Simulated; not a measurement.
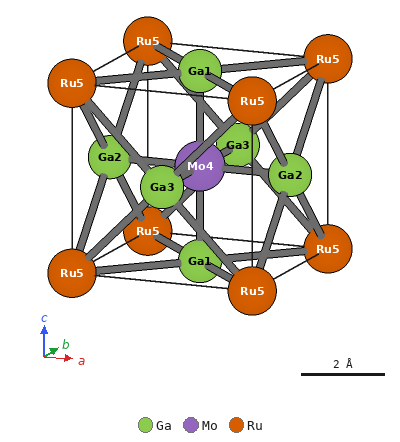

The structure (ball-and-stick view of the cell of the calculation, seen slightly off an axis; atoms are numbered from 1 in the order of the input). An atom can appear more than once, as a periodic image.

Ga3MoRu: single-point calculation

- system: Ga3MoRu (5 atoms in the cell)
- method: DFT PBE, scalar-relativistic, plane waves, PAW, spin-polarised

The structure was made by a generator, so it may or may not be a known phase. Figures and captions count atoms from 1; the log counts them from 0 in places.

### The input
```yaml
crystal:
  lattice:
    - [4.7531557499, 0.0, 0.0]
    - [0.0, 4.7531557499, 0.0]
    - [0.0, 0.0, 4.7531557499]
  atoms:
    - { symbol: Ga, position: [0.5, 0.5, 0.0] }
    - { symbol: Ga, position: [0.0, 0.5, 0.5] }
    - { symbol: Ga, position: [0.5, 0.0, 0.5] }
    - { symbol: Mo, position: [0.5, 0.5, 0.5], spin: 1.0 }
    - { symbol: Ru, position: [0.0, 0.0, 0.0], spin: 1.0 }
basis:
  ecutwfc: 420
kpoints:
  mp_grid: { grid: [4, 4, 4] }
hamiltonian:
  xc: pbe
scf:
  occupations: { method: gaussian, width: 0.1 }
  lower_state_search: "off"
output:
  forces: true
  stress: true
  eigenvalues: true
  populations: true
magnetization:
  spin_polarized: true
```

Machine: 1 thread of Intel Xeon @ 2.50GHz (Skylake/Cascade Lake), 189 GiB of memory available, shared host.

Command:
```bash
dft run input.yaml --threads 1 --pin off --max-ram 2560MiB --backend cpu --events-out ev --progress --plain --runs-dir out
```

### Log
```
Engine: dft, x86_64-unknown-linux-gnu
Pseudopotentials: kind: paw
Pseudopotential: Ga, paw, valence charge 13, recommended cutoff 420 eV (normal), Ga.paw
Pseudopotential: Mo, paw, valence charge 14, recommended cutoff 420 eV (normal), Mo.paw
Pseudopotential: Ru, paw, valence charge 16, recommended cutoff 420 eV (normal), Ru.paw
Functional definition: PBE
  parameter kappa = 0.804
  parameter beta = 0.06672455060314922
  exchange = pbe_x(kappa = kappa, mu = beta*pi^2/3)
  correlation = pbe_c(beta = beta)
Crystal: 5 atoms, lattice volume = 107.386 Å³
Basis set: ecut = 420 eV, 2103 PW (Γ), exchange–correlation on 64×64×64 points (8 copies of the dense FFT grid, shifted against one another)
Bands: 43, of which v1, the nominal top of the filled ones, is band 35 counted from 1 (34 counted from 0)
Symmetry: 48 space group operations
Space group: Pm-3m (ITA 221), of the structure as read, at distance tolerance 4.8e-5 Å
Magnetic group: BNS 221.92 (UNI 1594), of the structure as read, at distance tolerance 4.8e-5 Å
k-points: 10 of 64
Non-local potential: Ga, projectors of the file, l = 0: 2, l = 1: 2, l = 2: 3, l = 3: 1
Non-local potential: Mo, projectors of the file, l = 0: 3, l = 1: 2, l = 2: 2, l = 3: 1
Non-local potential: Ru, projectors of the file, l = 0: 3, l = 1: 2, l = 2: 2, l = 3: 1
PAW form: soft (Blöchl's): semilocal exchange-correlation on the pseudo side does not see the compensation charge
PAW one-centre angular grid: Ga, 590 points (default); XC on 64 Gauss nodes
PAW one-centre angular grid: Mo, 590 points (default); XC on 64 Gauss nodes
PAW one-centre angular grid: Ru, 590 points (default); XC on 64 Gauss nodes
Initial density: superposition of atomic densities (chi_scale 0.1, normalization cell)
Starting moments: Σ|m| = 2 μB on 2 of 5 sites
Initial wavefunctions: pseudopotential atomic-orbital guess
Functional: x = pbe(κ = 0.804, μ = 0.2195149727645171), c = pbe(β = 0.06672455060314922)
SCF iter   1: F=—  HF=-22179.937853 eV  |F-HF|=—  |Δ(HF+E_count)|=         —  Δρ=7.30e-2 (↑2.62e-2 ↓7.30e-2)  dr2=2.84e1  dr2_m=8.71e-1  M=2.777 μB ∫|m|=2.938 μB  β_m=0.30  ethr=3.10e-3  ⟨swp⟩=6.8  Hψ=2933  notcnv=0
preconditioner: auto → Kerker (q_TF=auto, 2.534 Å⁻¹)  [metal: Δε(μ)=0.030 eV  Ē_g=11.901 eV  σ=0.100 eV  W_gap=0.17  n_scr=26 (ndim 8)  ℏωp=26.1 eV  f_vac=0.000  D(μ)=6.47/eV (n_scr^D=80)]
spin=Collinear: Kerker preconditioning applied to the charge; magnetization (m = ρ↑ − ρ↓) channel mixes plain (no charge-response kernel on spin).
SCF iter   2: F=—  HF=-22178.296343 eV  |F-HF|=—  |Δ(HF+E_count)|=    1.64e0  Δρ=2.96e-2 (↑2.96e-2 ↓2.92e-2)  dr2=3.28e0  dr2_m=1.80e-1  M=1.916 μB ∫|m|=2.044 μB  β_m=0.30  ethr=3.10e-3  ⟨swp⟩=2.4  Hψ=1598  notcnv=0  defer=41
SCF iter   3: F=—  HF=-22178.218960 eV  |F-HF|=—  |Δ(HF+E_count)|=   7.74e-2  Δρ=3.08e-2 (↑1.70e-2 ↓3.08e-2)  dr2=2.78e0  dr2_m=3.91e-1  M=2.976 μB ∫|m|=3.102 μB  β_m=0.30  ethr=3.10e-3  ⟨swp⟩=1.9  Hψ=1081  notcnv=0  defer=49
SCF iter   4: F=—  HF=-22178.500988 eV  |F-HF|=—  |Δ(HF+E_count)|=   2.82e-1  Δρ=3.90e-2 (↑2.44e-2 ↓3.90e-2)  dr2=1.02e1  dr2_m=1.70e-1  M=1.528 μB ∫|m|=1.738 μB  β_m=0.30  ethr=3.10e-3  ⟨swp⟩=2.0  Hψ=1055  notcnv=0  defer=51
SCF iter   5: F=—  HF=-22178.204387 eV  |F-HF|=—  |Δ(HF+E_count)|=   2.97e-1  Δρ=3.74e-2 (↑1.03e-2 ↓3.74e-2)  dr2=4.35e0  dr2_m=4.18e-1  M=3.109 μB ∫|m|=3.263 μB  β_m=0.30  ethr=3.10e-3  ⟨swp⟩=2.0  Hψ=1172  notcnv=0  defer=58
SCF iter   6: F=—  HF=-22178.074294 eV  |F-HF|=—  |Δ(HF+E_count)|=   1.30e-1  Δρ=7.86e-3 (↑7.05e-3 ↓7.86e-3)  dr2=3.32e-2  dr2_m=4.89e-2  M=2.681 μB ∫|m|=2.852 μB  β_m=0.30  ethr=3.10e-3  ⟨swp⟩=1.8  Hψ=1022  notcnv=0  defer=56
SCF iter   7: F=—  HF=-22178.096089 eV  |F-HF|=—  |Δ(HF+E_count)|=   2.18e-2  Δρ=6.67e-3 (↑6.35e-3 ↓6.67e-3)  dr2=1.89e-2  dr2_m=3.80e-2  M=2.760 μB ∫|m|=2.942 μB  β_m=1.00  ethr=4.81e-5  ⟨swp⟩=1.9  Hψ=886  notcnv=0  defer=56
SCF iter   8: F=—  HF=-22178.135100 eV  |F-HF|=—  |Δ(HF+E_count)|=   3.90e-2  Δρ=4.04e-3 (↑4.04e-3 ↓2.26e-3)  dr2=5.05e-2  dr2_m=5.51e-3  M=2.861 μB ∫|m|=3.083 μB  β_m=1.00  ethr=2.73e-5  ⟨swp⟩=2.0  Hψ=1540  notcnv=0  defer=56
SCF iter   9: F=—  HF=-22178.146546 eV  |F-HF|=—  |Δ(HF+E_count)|=   1.14e-2  Δρ=8.44e-3 (↑3.27e-3 ↓8.44e-3)  dr2=1.91e-1  dr2_m=2.67e-2  M=3.163 μB ∫|m|=3.393 μB  β_m=1.00  ethr=2.73e-5  ⟨swp⟩=2.0  Hψ=1473  notcnv=0  defer=56
SCF iter  10: F=—  HF=-22178.155156 eV  |F-HF|=—  |Δ(HF+E_count)|=   8.61e-3  Δρ=8.07e-3 (↑3.44e-3 ↓8.07e-3)  dr2=3.36e-1  dr2_m=1.13e-2  M=3.373 μB ∫|m|=3.607 μB  β_m=1.00  ethr=2.73e-5  ⟨swp⟩=1.9  Hψ=992  notcnv=0  defer=55
SCF iter  11: F=—  HF=-22178.191078 eV  |F-HF|=—  |Δ(HF+E_count)|=   3.59e-2  Δρ=1.40e-2 (↑6.23e-3 ↓1.40e-2)  dr2=1.14e0  dr2_m=2.00e-2  M=3.567 μB ∫|m|=3.817 μB  β_m=1.00  ethr=2.73e-5  ⟨swp⟩=1.4  Hψ=879  notcnv=0  defer=55
SCF iter  12: F=—  HF=-22178.185137 eV  |F-HF|=—  |Δ(HF+E_count)|=   5.94e-3  Δρ=1.18e-2 (↑8.83e-3 ↓1.18e-2)  dr2=1.23e0  dr2_m=2.40e-3  M=3.590 μB ∫|m|=3.861 μB  β_m=0.30  ethr=2.73e-5  ⟨swp⟩=1.8  Hψ=966  notcnv=0  defer=55
SCF iter  13: F=—  HF=-22178.269871 eV  |F-HF|=—  |Δ(HF+E_count)|=   8.47e-2  Δρ=1.80e-2 (↑1.07e-2 ↓1.80e-2)  dr2=2.48e0  dr2_m=1.37e-2  M=3.601 μB ∫|m|=3.904 μB  β_m=0.30  ethr=2.73e-5  ⟨swp⟩=2.0  Hψ=975  notcnv=0  defer=55
SCF iter  14: F=—  HF=-22178.183176 eV  |F-HF|=—  |Δ(HF+E_count)|=   8.67e-2  Δρ=1.07e-2 (↑9.29e-3 ↓1.07e-2)  dr2=1.23e0  dr2_m=7.02e-4  M=3.595 μB ∫|m|=3.871 μB  β_m=1.00  ethr=2.73e-5  ⟨swp⟩=2.0  Hψ=1057  notcnv=0  defer=53
SCF iter  15: F=—  HF=-22178.266121 eV  |F-HF|=—  |Δ(HF+E_count)|=   8.29e-2  Δρ=1.68e-2 (↑1.17e-2 ↓1.68e-2)  dr2=2.49e0  dr2_m=6.64e-3  M=3.605 μB ∫|m|=3.913 μB  β_m=0.30  ethr=2.73e-5  ⟨swp⟩=1.9  Hψ=1027  notcnv=0  defer=53
SCF iter  16: F=—  HF=-22178.203848 eV  |F-HF|=—  |Δ(HF+E_count)|=   6.23e-2  Δρ=1.26e-2 (↑1.11e-2 ↓1.26e-2)  dr2=1.71e0  dr2_m=6.55e-4  M=3.604 μB ∫|m|=3.895 μB  β_m=0.30  ethr=2.73e-5  ⟨swp⟩=1.9  Hψ=921  notcnv=0  defer=53
Mixer restart at iter 16: flushing history
spin-set hold released at iteration 16 (site moments' squared step at or under half its running peak, from the soft ceiling on): the magnetisation degrees of freedom join the quasi-Newton model from the next iteration; the mixer history was flushed
SCF iter  17: F=—  HF=-22178.155030 eV  |F-HF|=—  |Δ(HF+E_count)|=   4.88e-2  Δρ=2.41e-2 (↑8.54e-3 ↓2.41e-2)  dr2=1.28e0  dr2_m=2.07e-1  M=2.882 μB ∫|m|=3.164 μB  β_m=0.17  ethr=2.73e-5  ⟨swp⟩=2.0  Hψ=1672  notcnv=0  defer=52
SCF iter  18: F=—  HF=-22178.123125 eV  |F-HF|=—  |Δ(HF+E_count)|=   3.19e-2  Δρ=8.61e-3 (↑6.20e-3 ↓8.61e-3)  dr2=3.59e-2  dr2_m=4.87e-2  M=3.289 μB ∫|m|=3.540 μB  β_m=0.19  ethr=2.73e-5  ⟨swp⟩=2.0  Hψ=1612  notcnv=0  defer=52
SCF iter  19: F=—  HF=-22178.134638 eV  |F-HF|=—  |Δ(HF+E_count)|=   1.15e-2  Δρ=9.21e-3 (↑4.65e-3 ↓9.21e-3)  dr2=7.33e-2  dr2_m=4.47e-2  M=3.270 μB ∫|m|=3.522 μB  β_m=0.24  ethr=2.73e-5  ⟨swp⟩=1.4  Hψ=852  notcnv=0  defer=52
SCF iter  20: F=—  HF=-22178.147306 eV  |F-HF|=—  |Δ(HF+E_count)|=   1.27e-2  Δρ=4.79e-3 (↑2.50e-3 ↓4.79e-3)  dr2=1.81e-2  dr2_m=1.28e-2  M=3.340 μB ∫|m|=3.595 μB  β_m=0.49  ethr=2.73e-5  ⟨swp⟩=2.0  Hψ=1362  notcnv=0  defer=52
SCF iter  21: F=—  HF=-22178.152758 eV  |F-HF|=—  |Δ(HF+E_count)|=   5.45e-3  Δρ=3.60e-3 (↑1.40e-3 ↓3.60e-3)  dr2=3.74e-2  dr2_m=4.00e-3  M=3.291 μB ∫|m|=3.557 μB  β_m=0.51  ethr=2.62e-5  ⟨swp⟩=1.7  Hψ=926  notcnv=0  defer=51
SCF iter  22: F=—  HF=-22178.152102 eV  |F-HF|=—  |Δ(HF+E_count)|=   6.56e-4  Δρ=1.67e-3 (↑6.42e-4 ↓1.67e-3)  dr2=8.89e-3  dr2_m=7.69e-4  M=3.289 μB ∫|m|=3.557 μB  β_m=0.57  ethr=2.62e-5  ⟨swp⟩=1.0  Hψ=846  notcnv=0  defer=51
SCF iter  23: F=—  HF=-22178.151968 eV  |F-HF|=—  |Δ(HF+E_count)|=   1.33e-4  Δρ=7.00e-4 (↑3.42e-4 ↓7.00e-4)  dr2=1.28e-3  dr2_m=1.74e-4  M=3.295 μB ∫|m|=3.561 μB  β_m=0.78  ethr=1.29e-5  ⟨swp⟩=1.0  Hψ=803  notcnv=0  defer=51
SCF iter  24: F=—  HF=-22178.152048 eV  |F-HF|=—  |Δ(HF+E_count)|=   8.01e-5  Δρ=3.91e-4 (↑2.20e-4 ↓3.91e-4)  dr2=3.14e-4  dr2_m=6.25e-5  M=3.285 μB ∫|m|=3.549 μB  β_m=0.68  ethr=1.86e-6  ⟨swp⟩=1.1  Hψ=810  notcnv=0  defer=51
SCF iter  25: F=—  HF=-22178.152092 eV  |F-HF|=—  |Δ(HF+E_count)|=   4.38e-5  Δρ=1.09e-4 (↑5.25e-5 ↓1.09e-4)  dr2=6.67e-5  dr2_m=2.84e-6  M=3.274 μB ∫|m|=3.537 μB  β_m=0.79  ethr=4.55e-7  ⟨swp⟩=2.5  Hψ=1316  notcnv=0  defer=51
SCF iter  26: F=—  HF=-22178.152178 eV  |F-HF|=—  |Δ(HF+E_count)|=   8.59e-5  Δρ=1.28e-4 (↑2.74e-5 ↓1.28e-4)  dr2=6.57e-5  dr2_m=3.43e-6  M=3.267 μB ∫|m|=3.529 μB  β_m=0.77  ethr=9.67e-8  ⟨swp⟩=2.5  Hψ=1302  notcnv=0  defer=51
SCF iter  27: F=—  HF=-22178.152177 eV  |F-HF|=—  |Δ(HF+E_count)|=   1.37e-6  Δρ=6.30e-6 (↑5.31e-6 ↓6.30e-6)  dr2=5.66e-8  dr2_m=1.85e-8  M=3.262 μB ∫|m|=3.523 μB  β_m=0.88  ethr=9.52e-8  ⟨swp⟩=1.2  Hψ=813  notcnv=0  defer=51
SCF iter  28: F=—  HF=-22178.152177 eV  |F-HF|=—  |Δ(HF+E_count)|=   7.34e-8  Δρ=5.61e-6 (↑1.58e-6 ↓5.61e-6)  dr2=1.28e-7  dr2_m=6.17e-9  M=3.262 μB ∫|m|=3.523 μB  β_m=0.88  ethr=8.21e-11  ⟨swp⟩=2.0  Hψ=1484  notcnv=0  defer=51
SCF iter  29: F=-22178.152177 eV  HF=-22178.152177 eV  |F-HF|=3.63e-9  |Δ(HF+E_count)|=   3.69e-9  Δρ=1.26e-6 (↑1.24e-6 ↓1.26e-6)  dr2=5.93e-9  dr2_m=8.26e-10  M=3.261 μB ∫|m|=3.522 μB  ethr=8.21e-11  ⟨swp⟩=7.3  Hψ=3084  notcnv=0
SCF 1 converged in 29 iterations: F = -22178.152177 eV  dr2 = 5.93e-9
  greatest PAW one-centre occupation: 1.002 electrons in one spin orbital (limit 2), on the Ru atom at site 4 (counted from 0), in its partial waves of l = 0
```

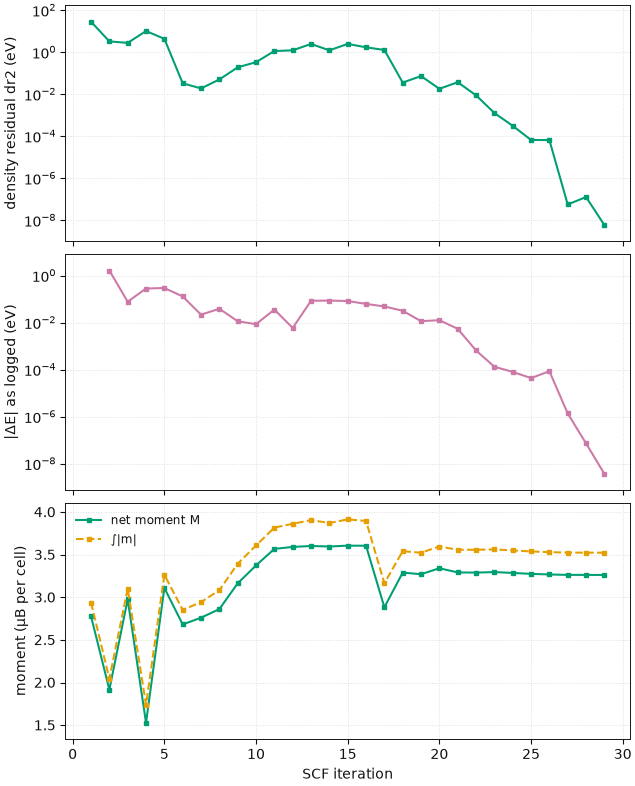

Convergence of the self-consistent field: density residual dr2, size of the energy change and magnetic moment against the SCF iteration. The residual falls unevenly and jumps up by a factor of two or more 9 times on the way down. The net moment goes from 2.8 to 3.3 μB per cell, with excursions between 1.5 and 3.6 on the way.

```
SCF converged after 29 iterations
Magnetization: 3.2613 μB (36.1307 up, 32.8693 down)
Absolute magnetization: 3.5243 μB (∫|ρ↑−ρ↓|, with the PAW one-centre terms)
Spin contamination: 0.0983 ħ² per cell (⟨S²⟩ above its minimum at these occupations)
Per-site moments (μB) at R_I (Å): [(0.014173269424351525, 0.9803383734168751), (0.014173269424351561, 0.9803383734168751), (0.014173269424351539, 0.9803383734168751), (0.5457423988752085, 0.9803383734168751), (2.3727822389552125, 1.3864078234009245)]
Free energy (F): -22178.152177 eV
Harris-Foulkes:  -22178.152177 eV  (|F-HF|=3.63e-9)
Internal energy: -22178.102721 eV  (E = F + TS)
E sigma→0 (E₀):  -22178.127449 eV
Entropy (-TS):   -0.049456 eV (-9.891 meV/atom)
Fermi energy:    9.724518 eV
--- Per-component energies (eV) ---
  E_band       = -527.647830
  E_kinetic    = 1302.908705
  E_local      = -9077.622088  (includes V_loc(G=0)·N_el)
  E_nonlocal   = 1763.929542
  E_hartree    = 3854.009433
  E_xc         = -577.851627
  E_vxc        = -636.573654  (∫ρ·V_xc dr)
  E_paw        = -12623.094714  (= ΣΔE_a)
  E_vpaw       = -1588.310361  (= ΣTr[D̂ρ^β])
  E_aug_tail   = -0.000590  (compensation charges beyond the density's cutoff)
  E_ewald      = -6820.381382
  E_smearing   = -0.049456  (= −TS)
  E_closure    = 0.000000  (closes the sum)
  Σ components = -22178.152177   (vs F -22178.152177, Δ=0.00e0)
--- Forces (eV/Å), atoms counted from 1 ---
  atom   1  Ga     0.00000000    -0.00000000     0.00000000
  atom   2  Ga     0.00000000     0.00000000    -0.00000000
  atom   3  Ga     0.00000000    -0.00000000    -0.00000000
  atom   4  Mo     0.00000000    -0.00000000    -0.00000000
  atom   5  Ru    -0.00000000     0.00000000     0.00000000
  max |Σ_I F_I| component: 6.96e-29 eV/Å
--- Stress (GPa, compression-positive) ---
        2.555746       0.000000       0.000000
       -0.000000       2.555746      -0.000000
        0.000000      -0.000000       2.555746
  P = ⅓ Tr σ = 2.5557 GPa (25.557 kbar)
--- Band table (eV; the first three rows and the last of 20) ---
  k-point 0 ↑: bands = ["-62.9401", "-50.1983", "-33.0166", "-33.0166", "-33.0166", "-24.4807", "-24.4807", "-24.4807", "-4.5662", "-4.5662", "-4.5422", "-4.5160", "-4.5160", "-4.5160", "-4.3909", "-4.3909", "-4.3584", "-4.3584", "-4.3584", "-4.3160", "-4.3160", "-4.3160", "-4.3071", "1.3974", "4.7980", "4.7980", "7.9581", "7.9581", "7.9581", "8.4581", "8.4581", "8.9399", "8.9399", "8.9399", "9.7133", "9.7133", "9.7133", "11.4007", "13.7466", "13.7466", "13.7466", "14.0352", "14.0352"]
  k-point 1 ↑: bands = ["-62.9401", "-50.1981", "-33.0168", "-33.0166", "-33.0166", "-24.4905", "-24.4809", "-24.4809", "-4.5656", "-4.5507", "-4.5132", "-4.4840", "-4.4833", "-4.4833", "-4.3888", "-4.3795", "-4.3609", "-4.3590", "-4.3590", "-4.3390", "-4.3390", "-4.3166", "-4.3160", "1.7987", "4.5167", "4.9281", "7.7187", "7.7187", "7.9986", "8.0024", "8.1665", "8.5218", "8.6045", "8.6045", "9.6519", "10.3814", "10.3814", "11.6249", "13.3953", "13.8890", "14.1218", "14.1320", "14.1320"]
  k-point 2 ↑: bands = ["-62.9401", "-50.1978", "-33.0170", "-33.0166", "-33.0166", "-24.5003", "-24.4811", "-24.4811", "-4.5650", "-4.5492", "-4.5102", "-4.4242", "-4.4242", "-4.4118", "-4.3915", "-4.3915", "-4.3868", "-4.3634", "-4.3623", "-4.3562", "-4.3562", "-4.3319", "-4.3159", "2.4957", "3.8017", "5.0807", "7.5422", "7.5422", "7.7894", "7.8567", "8.0503", "8.3575", "8.3575", "8.5440", "9.5870", "10.6190", "11.0631", "11.0631", "13.1874", "13.8262", "13.8262", "14.0875", "14.1389"]
  k-point 9 ↓: bands = ["-61.3249", "-49.7511", "-31.2944", "-31.2944", "-31.2944", "-24.0056", "-24.0056", "-24.0056", "-4.4082", "-4.4059", "-4.4059", "-4.4059", "-4.3967", "-4.3967", "-4.3967", "-4.3938", "-4.3938", "-4.3938", "-4.3444", "-4.3444", "-4.3100", "-4.3100", "-4.3100", "5.0810", "5.0810", "5.0810", "6.9648", "6.9648", "6.9648", "7.0239", "8.2684", "8.2684", "9.7630", "9.7630", "10.5779", "10.5779", "10.5779", "10.6007", "12.6248", "12.6248", "12.6248", "17.2309", "17.2309"]
--- Löwdin populations: 5 sites ---
  site symbol       q [e]    m [muB]
     0     Ga     13.0869    -0.0181
     1     Ga     13.0869    -0.0181
     2     Ga     13.0869    -0.0181
     3     Mo     14.1802     0.8608
     4     Ru     15.4535     2.4419
  spilling = 0.001531 (of n_electrons = 69.000000)
```

### File populations.tsv
```
# site	symbol	l	j	q_up	q_dn
# orbitals = lowdin
# n_electrons = 69.000000
# spilling = 0.001531
0	Ga	0_4S	-	0.647423	0.627625
0	Ga	1_4P	-	0.893518	0.933915
0	Ga	2_3D	-	4.993475	4.990929
1	Ga	0_4S	-	0.647423	0.627625
1	Ga	1_4P	-	0.893518	0.933915
1	Ga	2_3D	-	4.993475	4.990929
2	Ga	0_4S	-	0.647423	0.627625
2	Ga	1_4P	-	0.893518	0.933915
2	Ga	2_3D	-	4.993475	4.990929
3	Mo	0_4S	-	0.941837	0.937855
3	Mo	0_5S	-	0.258315	0.239266
3	Mo	1_4P	-	2.965719	2.963757
3	Mo	2_4D	-	3.354647	2.518842
4	Ru	0_4S	-	0.987958	0.988309
4	Ru	0_5S	-	0.164504	0.135704
4	Ru	1_4P	-	2.996628	2.996827
4	Ru	2_4D	-	4.798605	2.384960
```

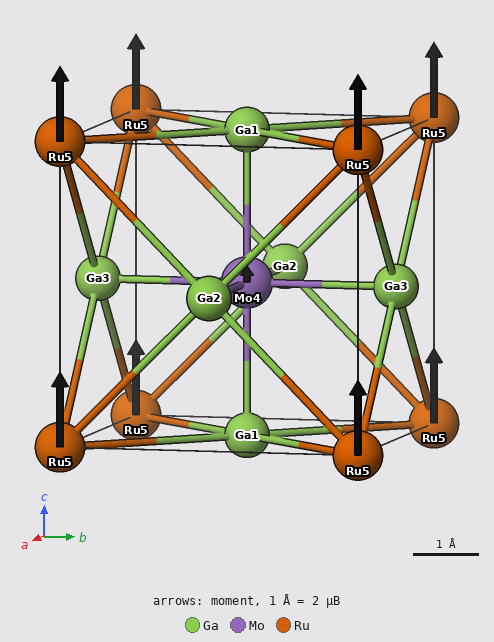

Magnetic moments of the sites as black arrows (ball-and-stick view of the cell of the calculation, seen slightly off an axis; atoms are numbered from 1 in the order of the input); small moments hardly show. The run is collinear, so the axis drawn is arbitrary. Site moments: Ru5 (2.37 μB); Mo4 (0.55 μB). They are counted near the atoms and needn't add up to the moment of the cell.

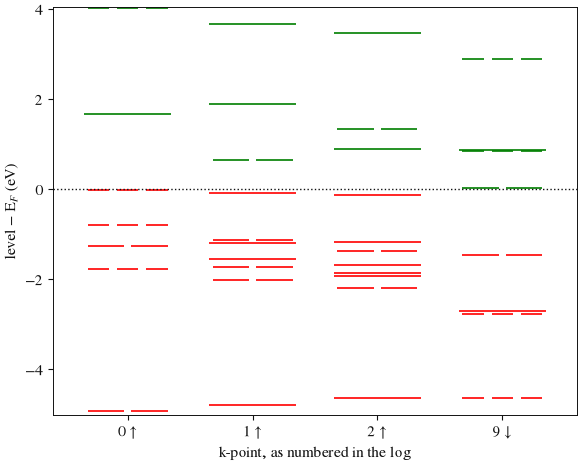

Kohn–Sham levels near the Fermi level (dotted) at the few k-points that the log prints; levels within 0.02 eV of each other stand side by side. The system is metallic on the full mesh.

### Summary

| quantity | value |
| --- | --- |
| outcome | converged |
| space group (tolerance 0.01 Å) | Pm-3m (221) |
| electrons treated | 69 |
| free energy | −22178.1522 eV |
| Fermi energy | 9.725 eV |
| gap on the k-point mesh | none (metallic) |
| net moment of the cell | 3.26 μB |
| integrated absolute moment | 3.52 μB |
| pressure | 2.56 GPa |
| largest force (length of the vector) | under 0.001 eV/Å |
| wall time | 25 s |
| peak memory | 0.45 GiB |
